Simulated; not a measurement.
# HF/STO-3G run of C4H6O2 (methyl acrylate)

What is the electronic atomisation energy of C4H6O2 (methyl acrylate) at HF/STO-3G? 

The calculation is run with an electronic-structure code.

### 1 The molecule

C4H6O2 has 12 atoms, charge 0, and is taken as a singlet. SMILES: `C=CC(=O)OC`. Geometry: relaxed at PBE0-D4/def2-TZVP.

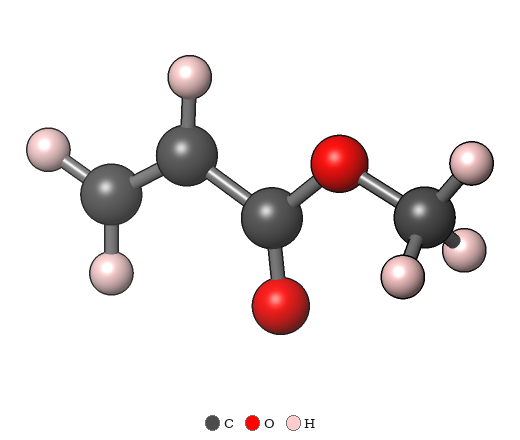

The structure, seen from a chosen angle (carbon dark grey, oxygen red, hydrogen pink).

### 2 The energy at HF/STO-3G

Contents of job.yaml:

```yaml
crystal:
  periodic: [false, false, false]
  atoms:
    - {symbol: C, position_ang: [-2.188400, 1.173500, 0.033200]}
    - {symbol: C, position_ang: [-0.898000, 1.068600, 0.317400]}
    - {symbol: C, position_ang: [-0.132300, -0.126500, -0.095900]}
    - {symbol: O, position_ang: [-0.573100, -1.071600, -0.696400]}
    - {symbol: O, position_ang: [1.147600, -0.025700, 0.290700]}
    - {symbol: C, position_ang: [1.973000, -1.129800, -0.060300]}
    - {symbol: H, position_ang: [-2.692500, 0.379400, -0.506600]}
    - {symbol: H, position_ang: [-2.765600, 2.041400, 0.327700]}
    - {symbol: H, position_ang: [-0.356100, 1.838200, 0.854600]}
    - {symbol: H, position_ang: [1.998300, -1.261200, -1.143100]}
    - {symbol: H, position_ang: [2.964900, -0.893300, 0.318300]}
    - {symbol: H, position_ang: [1.599100, -2.048400, 0.394500]}
basis:
  gaussian:
    orbitals: STO-3G
hamiltonian:
  xc: hf
accuracy: high
output:
  orbitals: {seedname: orbitals}
```

On the command line:

```console
dft run job.yaml --threads 1 --pin off --max-ram 3480MiB --events-out events.jsonl --progress --plain --runs-dir runs
```

Log:

```text
Warning: RAYON_NUM_THREADS=1 ignored (pool sized by the plan → 1); use --threads N
Functional definition: HF
  name "HF"
  exchange = exact_x
  correlation = 0
762 factors; integrals over basis functions are off by at most 4.3e-9 eV
mean field evaluation 1: about -8178.6116 eV, gradient 3.7e1 eV
mean field evaluation 2: about -8178.8970 eV, gradient 3.7e1 eV
mean field evaluation 4: about -8183.5368 eV, gradient 3.6e0 eV
mean field evaluation 8: about -8183.6078 eV, gradient 2.1e-1 eV
mean field -8183.60801576 eV, -300.7420475305 hartree, gradient 2.6e-8 eV, S^2 0.000000; 0 other end points of the search recorded, 0 dependent functions left out
reference -8183.60801576 eV, -300.7420475305 hartree; 23, 23 occupied and 13, 13 virtual orbitals, 762 factors
Total energy: -8183.60801576 eV, -300.7420475305 hartree
```

It took 0.32 s on 1 thread of Intel Xeon 6975P-C (Granite Rapids), shared host.

### 3 The C atom, same level

Contents of molecule.yaml:

```yaml
crystal:
  periodic: [false, false, false]
  atoms:
    - {symbol: C, position_ang: [0.000000, 0.000000, 0.000000]}
basis:
  gaussian:
    orbitals: STO-3G
magnetization:
  spin_polarized: true
  initial_magnetization: 2
hamiltonian:
  xc: hf
accuracy: high
```

On the command line:

```console
dft run molecule.yaml --threads 1 --pin off --max-ram 3480MiB --events-out events.jsonl --progress --plain --runs-dir runs
```

Log:

```text
Warning: RAYON_NUM_THREADS=1 ignored (pool sized by the plan → 1); use --threads N
Functional definition: HF
  name "HF"
  exchange = exact_x
  correlation = 0
15 factors; integrals over basis functions are off by at most 9.8e-10 eV
mean field evaluation 1: about -1012.2198 eV, gradient 0.0e0 eV
mean field evaluation 2: about -1012.2198 eV, gradient 0.0e0 eV
mean field -1012.21982732 eV, -37.1983925466 hartree, gradient 0.0e0 eV, S^2 2.000000; 2 other end points of the search recorded, 0 dependent functions left out
reference -1012.21982732 eV, -37.1983925466 hartree; 4, 2 occupied and 1, 3 virtual orbitals, 15 factors
Total energy: -1012.21982732 eV, -37.1983925466 hartree
```

It took 0.04 s on 1 thread of Intel Xeon 6975P-C (Granite Rapids), shared host.

### 4 The H atom, same level

Contents of molecule.yaml:

```yaml
crystal:
  periodic: [false, false, false]
  atoms:
    - {symbol: H, position_ang: [0.000000, 0.000000, 0.000000]}
basis:
  gaussian:
    orbitals: STO-3G
magnetization:
  spin_polarized: true
  initial_magnetization: 1
hamiltonian:
  xc: hf
accuracy: high
```

Run the same way, it converges to -0.46658 Eh (log not shown).

### 5 The O atom at the same level

Contents of in.yaml:

```yaml
basis:
  gaussian: {orbitals: STO-3G}
crystal:
  periodic: [false, false, false]
  atoms:
    - {symbol: O, position_ang: [0.000000, 0.000000, 0.000000]}
total_charge: 0
magnetization: {spin_polarized: true, initial_magnetization: 2}
hamiltonian: {xc: hf}
accuracy: high
```

On the command line:

```console
dft run in.yaml --threads 1 --pin off --max-ram 3480MiB --events-out events.jsonl --progress --plain --runs-dir runs
```

Log:

```text
Warning: RAYON_NUM_THREADS=1 ignored (pool sized by the plan → 1); use --threads N
Functional definition: HF
  name "HF"
  exchange = exact_x
  correlation = 0
15 factors; integrals over basis functions are off by at most 1.1e-9 eV
mean field evaluation 1: about -2008.3132 eV, gradient 1.7e-14 eV
mean field evaluation 2: about -2008.3132 eV, gradient 0.0e0 eV
mean field -2008.31323932 eV, -73.8041502613 hartree, gradient 0.0e0 eV, S^2 2.000000; 2 other end points of the search recorded, 0 dependent functions left out
reference -2008.31323932 eV, -73.8041502613 hartree; 5, 3 occupied and 0, 2 virtual orbitals, 15 factors
Total energy: -2008.31323932 eV, -73.8041502613 hartree
```

It took 0.02 s on 1 thread of Intel Xeon 6975P-C (Granite Rapids), shared host.

### 6 What came out

At HF/STO-3G:

| quantity | value |
| --- | --- |
| molecule: total energy | -300.74205 Eh |
| molecule: HOMO energy | -8.69 eV |
| molecule: LUMO energy | 6.47 eV |
| molecule: HOMO–LUMO gap | 15.17 eV |
| C atom: total energy | -37.19839 Eh |
| C atom: ⟨S²⟩ | 2.000 |
| H atom: total energy | -0.46658 Eh |
| H atom: ⟨S²⟩ | 0.750 |
| O atom: total energy | -73.80415 Eh |
| O atom: ⟨S²⟩ | 2.000 |
| electronic atomisation energy | 41.924 eV |

**Reading.** Taking the molecule apart into free atoms costs 41.92 eV (4045 kJ/mol), before zero-point energy and without spin-orbit coupling. Hartree–Fock lacks the correlation of the bonding pairs, which as a rule makes this value much too low; in minimal bases other errors can mask that.
